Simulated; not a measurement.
# BiF3 (Fm-3m): from the first guess to the electronic structure

Task: find the zero-pressure cell of BiF3 (Fm-3m) and describe its electrons.

Computed with an electronic-structure code (DFT PBEsol, scalar-relativistic, plane waves, PAW, unless a step's input says otherwise).

## Step 1: The starting structure

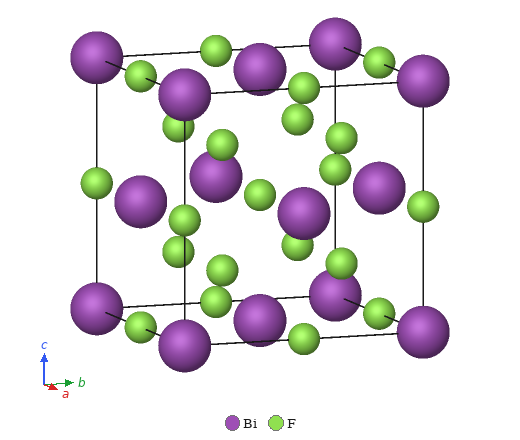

Start, viewed slightly off an axis; bismuth purple, fluorine green. Atoms on the faces are drawn again on the opposite ones. The cell drawn here is the conventional one, which holds 4 of the cells typed in the input.

Structure file:

```xyz
4
Lattice="0.0000 2.9023 2.9023 2.9023 0.0000 2.9023 2.9023 2.9023 0.0000" Properties=species:S:1:pos:R:3 pbc="T T T"
Bi    0.0000    0.0000    0.0000
F     2.9023    2.9023    2.9023
F     1.4511    1.4511    1.4511
F     4.3534    4.3534    4.3534
```

## Step 2: At the starting volume

Contents of input.yaml:

```yaml
crystal:
  lattice:
    - [0.0, 2.9022580296, 2.9022580296]
    - [2.9022580296, 0.0, 2.9022580296]
    - [2.9022580296, 2.9022580296, 0.0]
  atoms:
    - { symbol: Bi, position: [0.0, 0.0, 0.0] }
    - { symbol: F, position: [0.5, 0.5, 0.5] }
    - { symbol: F, position: [0.25, 0.25, 0.25] }
    - { symbol: F, position: [0.75, 0.75, 0.75] }
basis:
  ecutwfc: 420
  ecutrho_ratio: 4
kpoints:
  mp_grid: { grid: [10, 10, 10] }
hamiltonian:
  xc: pbesol
scf:
  occupations: { method: gaussian, width: 0.05 }
output:
  forces: true
  stress: true
  eigenvalues: true
```

Command:

```
> dft run input.yaml --threads 4 --pin off --max-ram 4096MiB --backend cpu --events-out ev --progress --plain --runs-dir out
```

The program printed (excerpt; [...] marks lines left out):

```text
Warning: RAYON_NUM_THREADS=4 ignored (pool sized by the plan → 4); use --threads N
[...]
Pseudopotentials: kind: paw
Pseudopotential: Bi, paw, valence charge 15, recommended cutoff 420 eV (normal), Bi.paw
Pseudopotential: F, paw, valence charge 7, recommended cutoff 420 eV (normal), F.paw
Functional definition: PBEsol
[...]
Crystal: 4 atoms, lattice volume = 48.892 Å³
Basis set: ecut = 420 eV, 941 PW (Γ), exchange–correlation on 60×60×60 points (8 copies of the dense FFT grid, shifted against one another)
Bands: 22, of which v1, the nominal top of the filled ones, is band 18 counted from 1 (17 counted from 0)
Symmetry: 48 space group operations
Space group: Fm-3m (ITA 225), of the structure as read, at distance tolerance 3.7e-5 Å
k-points: 47 of 1000
[...]
SCF iter   1: F=—  HF=-14643.754566 eV  |F-HF|=—  |Δ(HF+E_count)|=         —  Δρ=1.87e-2  dr2=1.17e-1  ethr=1.77e-3  ⟨swp⟩=6.0  Hψ=4738  notcnv=0
[...]
SCF iter   6: F=-14643.722904 eV  HF=-14643.722904 eV  |F-HF|=1.95e-9  |Δ(HF+E_count)|=   1.52e-7  Δρ=2.52e-6  dr2=2.02e-9  ethr=2.35e-10  ⟨swp⟩=4.0  Hψ=5153  notcnv=0
[...]
SCF converged after 6 iterations
Free energy (F): -14643.722904 eV
[...]
E sigma→0 (E₀):  -14643.722904 eV
Fermi energy:    9.911703 eV
[...]
--- Forces (eV/Å), atoms counted from 1 ---
  atom   1  Bi    -0.00000000    -0.00000000    -0.00000000
  atom   2  F      0.00000000    -0.00000000     0.00000000
  atom   3  F      0.00000000     0.00000000    -0.00000000
  atom   4  F      0.00000000    -0.00000000     0.00000000
[...]
--- Stress (GPa, compression-positive) ---
       -7.205186       0.000000       0.000000
       -0.000000      -7.205186       0.000000
       -0.000000      -0.000000      -7.205186
  P = ⅓ Tr σ = -7.2052 GPa (-72.052 kbar)
--- Band table (eV; the first three rows and the last of 47) ---
  k-point 0: bands = ["-13.9268", "-13.6794", "-13.6794", "-13.6794", "-13.6409", "-13.6409", "-12.8740", "-10.9054", "0.4230", "4.7334", "4.7334", "4.7334", "5.2051", "5.2051", "5.2051", "6.9200", "6.9200", "6.9200", "13.7442", "13.7442", "13.7442", "21.5217"]
[...]
```

Run time: 1.6 s. Hardware: 4 threads of an Arm CPU, shared host; peak memory 0.42 GiB.

This gives: volume 12.223 Å³/atom, pressure -7.21 GPa, gap on the mesh 3.81 eV.

## Step 3: Next volume: 11.636 Å³/atom

input.yaml, as its differences from that of step 2:

```diff
@@ -2,5 +2,5 @@
   lattice:
-    - [0.0, 2.9022580296, 2.9022580296]
-    - [2.9022580296, 0.0, 2.9022580296]
-    - [2.9022580296, 2.9022580296, 0.0]
+    - [0.0, 2.8550238906, 2.8550238906]
+    - [2.8550238906, 0.0, 2.8550238906]
+    - [2.8550238906, 2.8550238906, 0.0]
   atoms:
```

Command:

```
> dft run input.yaml --threads 4 --pin off --max-ram 4096MiB --backend cpu --events-out ev --progress --plain --runs-dir out
```

The program printed (excerpt; [...] marks lines left out):

```text
Warning: RAYON_NUM_THREADS=4 ignored (pool sized by the plan → 4); use --threads N
[...]
[... 4 set-up lines as earlier in the session ...]
[...]
Crystal: 4 atoms, lattice volume = 46.544 Å³
Basis set: ecut = 420 eV, 941 PW (Γ), exchange–correlation on 54×54×54 points (8 copies of the dense FFT grid, shifted against one another)
Bands: 22, of which v1, the nominal top of the filled ones, is band 18 counted from 1 (17 counted from 0)
[... 1 set-up line as earlier in the session ...]
Space group: Fm-3m (ITA 225), of the structure as read, at distance tolerance 3.6e-5 Å
k-points: 47 of 1000
[...]
SCF iter   1: F=—  HF=-14643.815992 eV  |F-HF|=—  |Δ(HF+E_count)|=         —  Δρ=1.88e-2  dr2=1.08e-1  ethr=1.77e-3  ⟨swp⟩=5.7  Hψ=4616  notcnv=0
[...]
SCF converged after 6 iterations
Free energy (F): -14643.786169 eV
[...]
E sigma→0 (E₀):  -14643.786169 eV
Fermi energy:    10.806307 eV
[...]
--- Forces (eV/Å), atoms counted from 1 ---
  atom   1  Bi    -0.00000000     0.00000000    -0.00000000
  atom   2  F      0.00000000     0.00000000    -0.00000000
  atom   3  F      0.00000000    -0.00000000    -0.00000000
  atom   4  F     -0.00000000     0.00000000     0.00000000
[...]
--- Stress (GPa, compression-positive) ---
       -1.104625      -0.000000       0.000000
        0.000000      -1.104625      -0.000000
        0.000000       0.000000      -1.104625
  P = ⅓ Tr σ = -1.1046 GPa (-11.046 kbar)
--- Band table (eV; the first three rows and the last of 47) ---
  k-point 0: bands = ["-13.4651", "-12.7448", "-12.7448", "-12.7448", "-12.6936", "-12.6936", "-12.2480", "-10.2269", "1.4629", "5.3202", "5.3202", "5.3202", "5.8024", "5.8024", "5.8024", "7.5534", "7.5534", "7.5534", "14.8714", "14.8714", "14.8714", "22.4996"]
[...]
```

Run time: 1.6 s. Hardware: 4 threads of an Arm CPU, shared host; peak memory 0.42 GiB.

Result: volume 11.636 Å³/atom, pressure -1.10 GPa, gap on the mesh 4.08 eV.

## Step 4: Volume 11.545 Å³/atom

input.yaml, as its differences from that of step 3:

```diff
@@ -2,5 +2,5 @@
   lattice:
-    - [0.0, 2.8550238906, 2.8550238906]
-    - [2.8550238906, 0.0, 2.8550238906]
-    - [2.8550238906, 2.8550238906, 0.0]
+    - [0.0, 2.8475585081, 2.8475585081]
+    - [2.8475585081, 0.0, 2.8475585081]
+    - [2.8475585081, 2.8475585081, 0.0]
   atoms:
```

Command:

```
> dft run input.yaml --threads 4 --pin off --max-ram 4096MiB --backend cpu --events-out ev --progress --plain --runs-dir out
```

The program printed (excerpt; [...] marks lines left out):

```text
Warning: RAYON_NUM_THREADS=4 ignored (pool sized by the plan → 4); use --threads N
[...]
[... 4 set-up lines as earlier in the session ...]
[...]
Crystal: 4 atoms, lattice volume = 46.179 Å³
Basis set: ecut = 420 eV, 893 PW (Γ), exchange–correlation on 54×54×54 points (8 copies of the dense FFT grid, shifted against one another)
Bands: 22, of which v1, the nominal top of the filled ones, is band 18 counted from 1 (17 counted from 0)
[... 2 set-up lines as earlier in the session ...]
k-points: 47 of 1000
[...]
SCF iter   1: F=—  HF=-14643.816756 eV  |F-HF|=—  |Δ(HF+E_count)|=         —  Δρ=1.89e-2  dr2=1.07e-1  ethr=1.77e-3  ⟨swp⟩=5.8  Hψ=4597  notcnv=0
[...]
SCF converged after 6 iterations
Free energy (F): -14643.787226 eV
[...]
E sigma→0 (E₀):  -14643.787226 eV
Fermi energy:    10.953879 eV
[...]
--- Forces (eV/Å), atoms counted from 1 ---
  atom   1  Bi    -0.00000000     0.00000000     0.00000000
  atom   2  F      0.00000000     0.00000000     0.00000000
  atom   3  F     -0.00000000    -0.00000000    -0.00000000
  atom   4  F     -0.00000000    -0.00000000    -0.00000000
[...]
--- Stress (GPa, compression-positive) ---
        0.010754       0.000000      -0.000000
       -0.000000       0.010754      -0.000000
        0.000000       0.000000       0.010754
  P = ⅓ Tr σ = 0.0108 GPa (0.108 kbar)
--- Band table (eV; the first three rows and the last of 47) ---
  k-point 0: bands = ["-13.3904", "-12.5927", "-12.5927", "-12.5927", "-12.5391", "-12.5391", "-12.1452", "-10.1155", "1.6340", "5.4182", "5.4182", "5.4182", "5.9004", "5.9004", "5.9004", "7.6580", "7.6580", "7.6580", "15.0561", "15.0561", "15.0561", "22.6596"]
[...]
```

Run time: 1.6 s. Hardware: 4 threads of an Arm CPU, shared host; peak memory 0.42 GiB.

Result: volume 11.545 Å³/atom, pressure 0.01 GPa, gap on the mesh 4.12 eV.

## Step 5: The volume search in one table

```tsv
step	level	mesh	relaxed	volume (Å³/atom)	pressure (GPa)
2	PBEsol	10×10×10	nothing	12.223	-7.21
3	PBEsol	10×10×10	nothing	11.636	-1.10
4	PBEsol	10×10×10	nothing	11.545	0.01
```

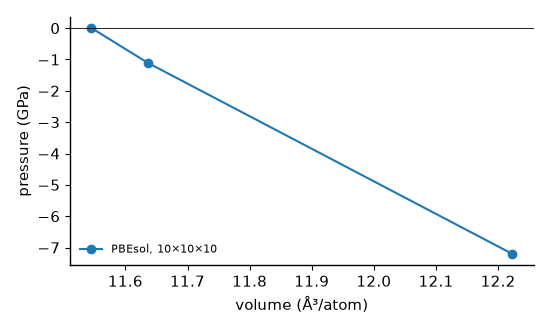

Pressure against volume, run by run.

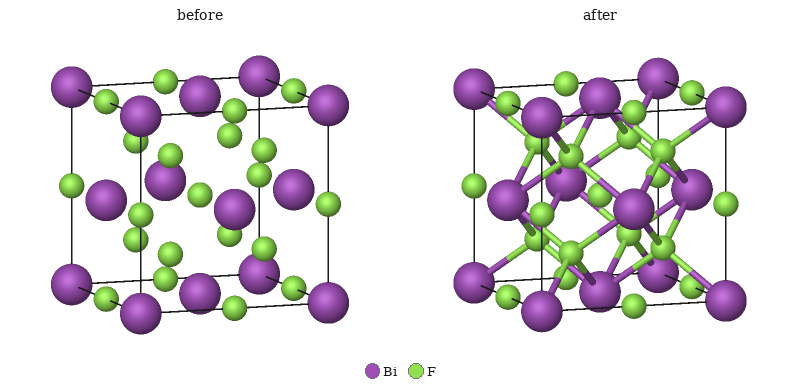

The structure before (left) and after (right), at one scale. Drawn in the start's conventional cell.

How the cell compares, before and after:

| cell as typed | before | after | change |
| --- | --- | --- | --- |
| a (Å) | 4.104 | 4.027 | -1.9 % |
| b (Å) | 4.104 | 4.027 | -1.9 % |
| c (Å) | 4.104 | 4.027 | -1.9 % |
| volume (Å³/atom) | 12.223 | 11.545 | -5.5 % |
| shortest distance (Å) | 2.513 | 2.466 | -1.9 % |
| space group | Fm-3m | Fm-3m | same |

## Step 6: The electronic structure

input.yaml, as its differences from that of step 4:

```diff
@@ -15,2 +15,7 @@
   mp_grid: { grid: [10, 10, 10] }
+  band_path:
+    path:
+      - [[0.0, 0.0, 0.0], [0.5, 0.0, 0.5], [0.625, 0.25, 0.625]]
+      - [[0.375, 0.375, 0.75], [0.0, 0.0, 0.0], [0.5, 0.5, 0.5], [0.5, 0.25, 0.75], [0.5, 0.0, 0.5]]
+    npoints: 14
 hamiltonian:
@@ -19,2 +24,3 @@
   occupations: { method: gaussian, width: 0.05 }
+  n_extra_bands: 13
 output:
@@ -23 +29,8 @@
   eigenvalues: true
+  populations: true
+  dos: { projected: true, de: 0.02, nscf_kmesh: { grid: [15, 15, 15] } }
+  bader: false
+  write_density: true
+  write_potential: true
+  elf: true
+  volumetric_format: npy
```

Command:

```
> dft run input.yaml --threads 4 --pin off --max-ram 4096MiB --backend cpu --events-out ev --progress --plain --runs-dir out
```

The program printed:

```text
Warning: RAYON_NUM_THREADS=4 ignored (pool sized by the plan → 4); use --threads N
scf.n_extra_bands = 13 over 18 filled bands (N_el = 36.0): the run solves 31 bands
Engine: dft, aarch64-unknown-linux-gnu
[... 4 set-up lines as earlier in the session ...]
  exchange = pbesol_x
  correlation = pbesol_c
Crystal: 4 atoms, lattice volume = 46.179 Å³
Basis set: ecut = 420 eV, 893 PW (Γ), exchange–correlation on 54×54×54 points (8 copies of the dense FFT grid, shifted against one another)
Bands: 31, of which v1, the nominal top of the filled ones, is band 18 counted from 1 (17 counted from 0)
[... 2 set-up lines as earlier in the session ...]
k-points: 47 of 1000
Non-local potential: Bi, projectors of the file, l = 0: 2, l = 1: 2, l = 2: 2, l = 3: 2
Non-local potential: F, projectors of the file, l = 0: 2, l = 1: 2, l = 2: 1
PAW form: soft (Blöchl's): semilocal exchange-correlation on the pseudo side does not see the compensation charge
PAW frozen core: Bi, regenerated for the run's functional, and the local potential with it (the file was generated under x = pbe(κ = 0.804, μ = 0.2195149727645171), c = pbe(β = 0.06672455060314922))
PAW frozen core: F, regenerated for the run's functional, and the local potential with it (the file was generated under x = pbe(κ = 0.804, μ = 0.2195149727645171), c = pbe(β = 0.06672455060314922))
PAW one-centre angular grid: Bi, 590 points (default); XC on 64 Gauss nodes
PAW one-centre angular grid: F, 110 points (default); XC on 64 Gauss nodes
Initial density: superposition of atomic densities (neutral atoms: chi_scale 0, normalization atom), corrected by the library's trained network
Initial wavefunctions: pseudopotential atomic-orbital guess
Functional: x = pbesol(κ = 0.804, μ = 0.12345679012345678), c = pbesol(β = 0.046)
SCF iter   1: F=—  HF=-14643.818014 eV  |F-HF|=—  |Δ(HF+E_count)|=         —  Δρ=1.88e-2  dr2=1.07e-1  ethr=1.77e-3  ⟨swp⟩=6.0  Hψ=7076  notcnv=0  defer=109
preconditioner: auto → none  [insulator: Δε(μ)=3.902 eV  Ē_g=26.533 eV  σ=0.050 eV  W_gap=1.00  n_scr=14 (ndim 8)  ℏωp=32.8 eV  f_vac=0.000  D(μ)=0.00/eV (n_scr^D=0)  ε∞_Penn≈2.5]
SCF iter   2: F=—  HF=-14643.789860 eV  |F-HF|=—  |Δ(HF+E_count)|=   2.82e-2  Δρ=4.68e-3  dr2=1.02e-2  ethr=2.98e-4  ⟨swp⟩=2.8  Hψ=2588  notcnv=0  defer=272
SCF iter   3: F=—  HF=-14643.787321 eV  |F-HF|=—  |Δ(HF+E_count)|=   2.54e-3  Δρ=9.07e-4  dr2=4.65e-4  ethr=2.85e-5  ⟨swp⟩=2.4  Hψ=1779  notcnv=0  defer=272
SCF iter   4: F=—  HF=-14643.787203 eV  |F-HF|=—  |Δ(HF+E_count)|=   1.18e-4  Δρ=7.96e-5  dr2=1.97e-6  ethr=1.29e-6  ⟨swp⟩=2.1  Hψ=1499  notcnv=0  defer=272
SCF iter   5: F=—  HF=-14643.787226 eV  |F-HF|=—  |Δ(HF+E_count)|=   2.33e-5  Δρ=2.30e-5  dr2=6.72e-8  ethr=5.47e-9  ⟨swp⟩=2.0  Hψ=2027  notcnv=0  defer=272
SCF iter   6: F=-14643.787226 eV  HF=-14643.787226 eV  |F-HF|=2.05e-9  |Δ(HF+E_count)|=   1.03e-7  Δρ=2.92e-6  dr2=2.20e-9  ethr=1.87e-10  ⟨swp⟩=12.9  Hψ=11679  notcnv=0
SCF 1 converged in 6 iterations: F = -14643.787226 eV  dr2 = 2.20e-9
NSCF: frozen V_eff on 86 k-points
NSCF: frozen V_eff on 120 k-points
SCF converged after 6 iterations
Free energy (F): -14643.787226 eV
Harris-Foulkes:  -14643.787226 eV  (|F-HF|=2.05e-9)
Internal energy: -14643.787226 eV  (E = F + TS)
E sigma→0 (E₀):  -14643.787226 eV
Fermi energy:    10.953881 eV
--- Per-component energies (eV) ---
  E_band       = -78.371812
  E_kinetic    = 918.451871
  E_local      = -2486.811687  (includes V_loc(G=0)·N_el)
  E_nonlocal   = 788.595293
  E_hartree    = 818.011154
  E_xc         = -387.866945
  E_vxc        = -450.339176  (∫ρ·V_xc dr)
  E_paw        = -11089.366191  (= ΣΔE_a)
  E_vpaw       = -484.295531  (= ΣTr[D̂ρ^β])
  E_aug_tail   = 0.005590  (compensation charges beyond the density's cutoff)
  E_ewald      = -3205.023390
  E_core_change = 0.217080  (= ΣΔE_core)
  E_smearing   = -0.000000  (= −TS)
  E_closure    = 0.000000  (closes the sum)
  Σ components = -14643.787226   (vs F -14643.787226, Δ=0.00e0)
--- Forces (eV/Å), atoms counted from 1 ---
  atom   1  Bi    -0.00000000     0.00000000     0.00000000
  atom   2  F      0.00000000    -0.00000000    -0.00000000
  atom   3  F     -0.00000000    -0.00000000     0.00000000
  atom   4  F      0.00000000    -0.00000000     0.00000000
  max |Σ_I F_I| component: 2.78e-17 eV/Å
--- Stress (GPa, compression-positive) ---
        0.010756      -0.000000       0.000000
       -0.000000       0.010756       0.000000
       -0.000000       0.000000       0.010756
  P = ⅓ Tr σ = 0.0108 GPa (0.108 kbar)
--- Band table (eV; the first three rows and the last of 47) ---
  k-point 0: bands = ["-13.3904", "-12.5927", "-12.5927", "-12.5927", "-12.5391", "-12.5391", "-12.1452", "-10.1155", "1.6340", "5.4182", "5.4182", "5.4182", "5.9004", "5.9004", "5.9004", "7.6580", "7.6580", "7.6580", "15.0561", "15.0561", "15.0561", "22.6596", "22.6596", "24.5872", "25.9775", "25.9775", "25.9775", "29.5598", "29.5598", "29.5598", "32.5736"]
  k-point 1: bands = ["-13.3472", "-12.7058", "-12.5901", "-12.5901", "-12.5394", "-12.5394", "-12.0354", "-10.1364", "1.4425", "5.1897", "5.3639", "5.3639", "5.8577", "5.8577", "6.1100", "7.7575", "7.7575", "8.0021", "14.8080", "15.0190", "15.0190", "22.8609", "22.8609", "25.0142", "25.8940", "25.9780", "25.9780", "29.2611", "29.6509", "29.6509", "32.7521"]
  k-point 2: bands = ["-13.2539", "-12.8596", "-12.5841", "-12.5841", "-12.5389", "-12.5389", "-11.8690", "-10.1924", "0.9584", "4.9244", "5.2497", "5.2497", "5.7406", "5.7406", "6.6361", "7.9980", "7.9980", "8.5142", "14.3102", "14.9384", "14.9384", "23.3867", "23.3867", "25.1808", "25.9879", "25.9879", "26.7298", "28.4816", "29.8927", "29.8927", "31.8110"]
  k-point 46: bands = ["-13.2560", "-13.0971", "-12.6056", "-12.5374", "-12.5313", "-11.9825", "-11.7071", "-10.4028", "-0.6031", "4.1090", "4.2143", "5.0186", "6.6233", "6.7469", "7.0786", "8.1990", "8.5120", "8.8916", "14.3975", "15.0560", "15.5972", "22.7409", "23.8332", "24.5956", "26.0890", "28.1971", "28.8071", "29.4798", "30.4708", "30.8481", "30.8483"]
--- Löwdin populations: 4 sites ---
  site symbol       q [e]
     0     Bi     13.2950
     1      F      7.6014
     2      F      7.4866
     3      F      7.4866
  spilling = 0.003619 (of n_electrons = 36.000000)
```

Wall time 6.4 s (4 threads of an Arm CPU, shared host); peak memory 0.44 GiB.

In short: volume 11.545 Å³/atom, pressure 0.01 GPa, gap on the mesh 4.12 eV.

Band energies at the corners of the path (eV from the valence-band top), the three nearest on each side:

```tsv
point	filled	empty
Γ	-1.25 -1.25 -1.25	6.15 6.15 6.15
X	-1.29 -0.20 -0.20	4.88 7.13 7.13
U	-0.80 -0.28 -0.21	5.36 6.31 6.62
K	-0.80 -0.28 -0.21	5.36 6.31 6.62
L	-0.38 -0.37 -0.37	4.88 5.91 5.91
W	-0.53 -0.53 0.00	5.80 5.80 6.65
```

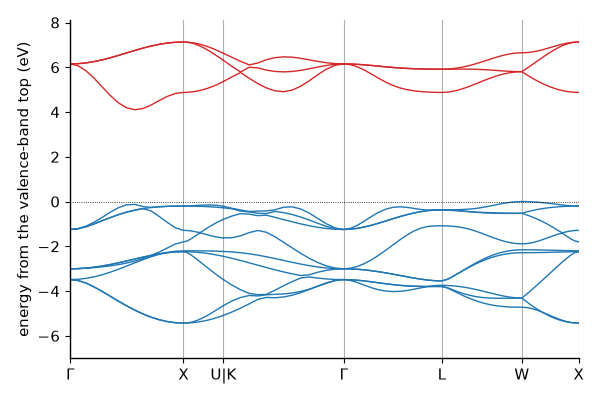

Bands along the path; filled bands blue, empty bands red. Levels are joined in order of energy over 14 intervals a leg, so crossings can look like kinks. Deeper bands lie below the window.

Counts of states by energy window, in eV from the valence-band top:

```tsv
from	to	total	F 2p	Bi 6p
-7	-6	0.00	0.00	0.00
-6	-5	0.42	0.33	0.09
-5	-4	3.53	2.90	0.56
-4	-3	2.70	2.42	0.21
-3	-2	3.66	3.56	0.04
-2	-1	1.86	1.53	0.03
-1	0	5.84	5.59	0.11
0	1	0.00	0.00	0.00
1	2	0.00	0.00	0.00
2	3	0.00	0.00	0.00
3	4	0.00	0.00	0.00
4	5	0.96	0.13	0.70
5	6	1.79	0.33	1.33
6	7	3.19	0.61	2.49
7	8	0.06	0.01	0.04
```

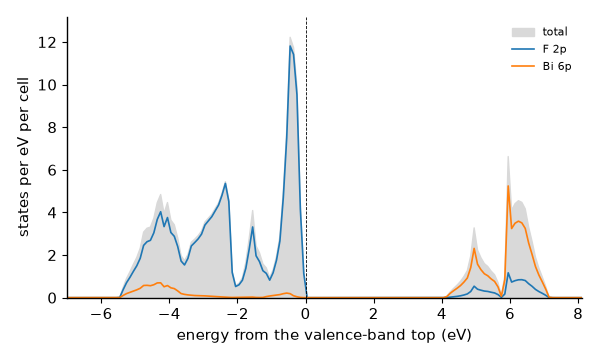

Total and projected density of states, in bins of 0.1 eV; states under -7 eV are not shown.

The maps below are laid out on the conventional cell.

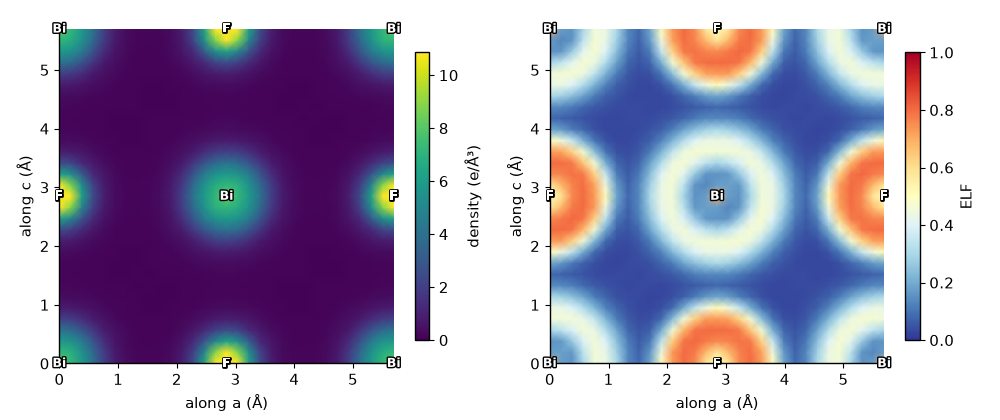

Density (left) and ELF (right) in the ac plane at y = 0.000 (fractional), which holds Bi and F. Only atoms in the plane are labelled; the density scale stops at 10.86 e/Å³. Both are smooth PAW fields of the valence electrons: close to the nuclei they are not physical.

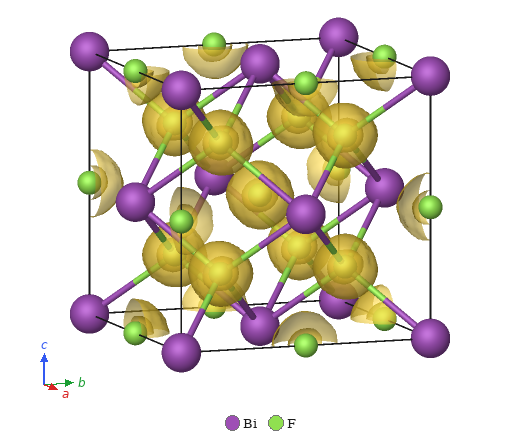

Surface of ELF = 0.75, a little under the main maxima, drawn in one cell.

Maxima of ELF outside the ion cores: 0.81 in the shell around F, 0.6 Å from F.

## Step 7: What came out

| quantity | value |
| --- | --- |
| space group | Fm-3m (No. 225) |
| conventional cell | a = 5.695 Å, b = 5.695 Å, c = 5.695 Å, α = 90.00°, β = 90.00°, γ = 90.00° |
| volume | 11.545 Å³/atom |
| pressure | 0.01 GPa |
| gap | 4.10 eV on the path, indirect |
| highest ELF outside the cores | 0.81, about 0.6 Å from F |

From the first run shown, the volume went from 12.22 to 11.54 Å³/atom (-5.5 %) in 3 runs, where the pressure is zero within 0.01 GPa. The gap on the path is indirect, 4.10 eV, with the valence top at W and the conduction bottom between Γ and X; the top 0.3 eV of the valence band is led by F 2p (97 % of the projected weight), the lowest 1 eV of the conduction band by Bi 6p (75 % of the projected weight). Expect the measured gap to be larger: semilocal functionals tend to fall short. No spin–orbit coupling, a notable omission for heavy elements.
